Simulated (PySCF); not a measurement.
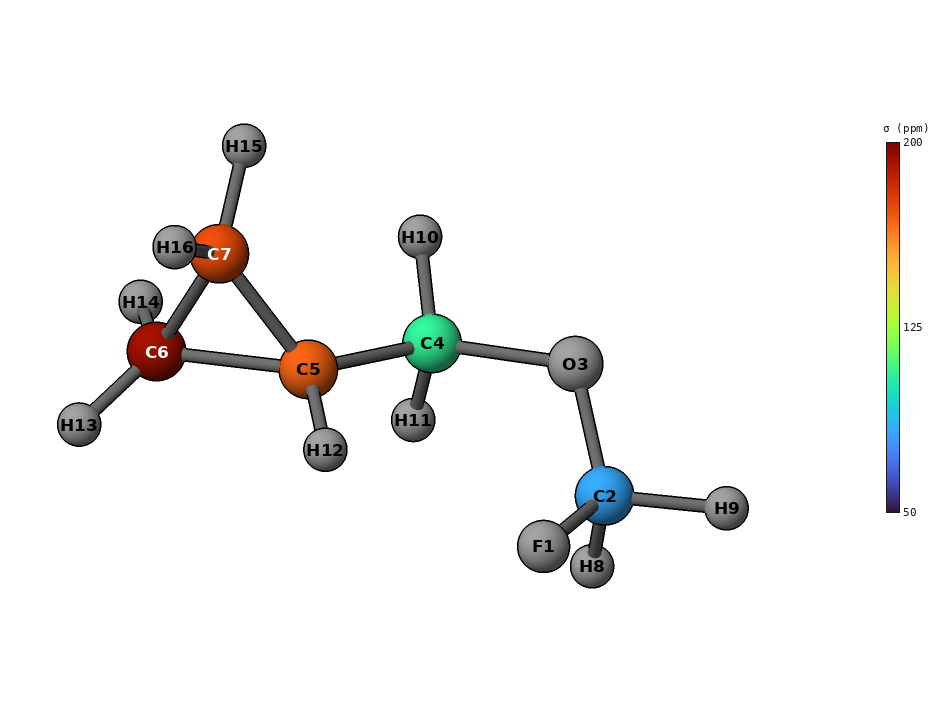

Atoms are coloured by their isotropic NMR shieldings (C only, the others grey). Geometry: a frame of a GFN2-xTB molecular-dynamics simulation, not a minimum. Level of theory: GIAO PBE0/pcSseg-1 NMR shielding, non-relativistic, gas phase (PySCF 2.14.0).

**Which C atom is the most shielded (lowest chemical shift)?**

C6 (192.7 ppm).

**Which C atom is the least shielded (highest chemical shift)?**

C2 (83.1 ppm).

**How wide is the range of C shifts?**

109.6 ppm.

Give the isotropic NMR shieldings of the C atoms atom by atom.

```json
{"atom": "C2", "σ (ppm)": "83.1"}
{"atom": "C4", "σ (ppm)": "106.7"}
{"atom": "C5", "σ (ppm)": "168.3"}
{"atom": "C6", "σ (ppm)": "192.7"}
{"atom": "C7", "σ (ppm)": "172.9"}
```

The PBE0/pcSseg-1 NMR shielding run behind this (16 atoms in its input) took 47 s (wall time) on one thread (processor not recorded).
